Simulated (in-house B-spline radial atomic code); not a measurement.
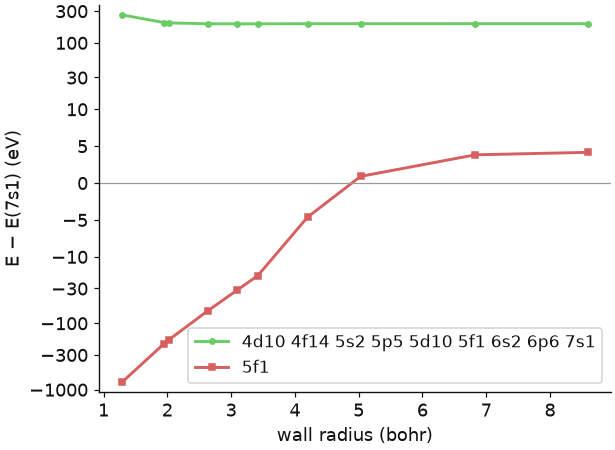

System: the Ac²⁺ ion, configuration [Rn] 7s1. It is put inside a hard spherical wall of varying radius. Level of theory: Dirac-Hartree-Fock, average of configuration, Fermi nucleus, hard spherical wall, basis-set limit. Computed with an in-house B-spline radial code. The plot shows the energy of other fillings against the starting one at the same radius, on a scale that is linear within ±10 eV and logarithmic beyond.

Question: Which of the fillings is lower at each radius?

Answer: Against 7s1: 4d10 4f14 5s2 5p5 5d10 5f1 6s2 6p6 7s1 lies 193.9 eV above it at 8.59 bohr and never crosses it, ending at 262.7 eV at 1.29 bohr; 5f1 lies 4.15 eV above it at 8.59 bohr and crosses it between 5.03 and 4.2 bohr, ending at −772.0 eV at 1.29 bohr. At the tightest wall the lowest of the fillings run is 5f1; others weren't tried.

Time and hardware: 30 timed runs behind this took 0.74 to 1.4 s of wall time each (median 0.94 s), on one thread (processor not recorded).
